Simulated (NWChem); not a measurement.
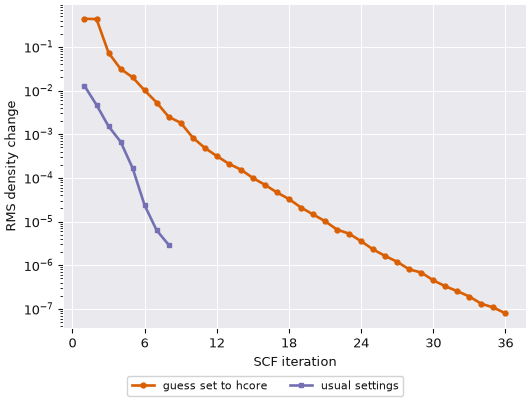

Two SCF runs that differ in one setting.
CH4In (SMILES [CH3][InH]), multiplicity 2; UKS BPW91, def2-SVP in NWChem 7.3.0.

Question: How did each SCF end?

Answer: “usual settings” converged in 8 iterations. “guess set to hcore” converged in 36 iterations. A core-Hamiltonian guess ignores the electrons' repulsion and starts much further from the solution. Both end at the same energy within 1 meV.
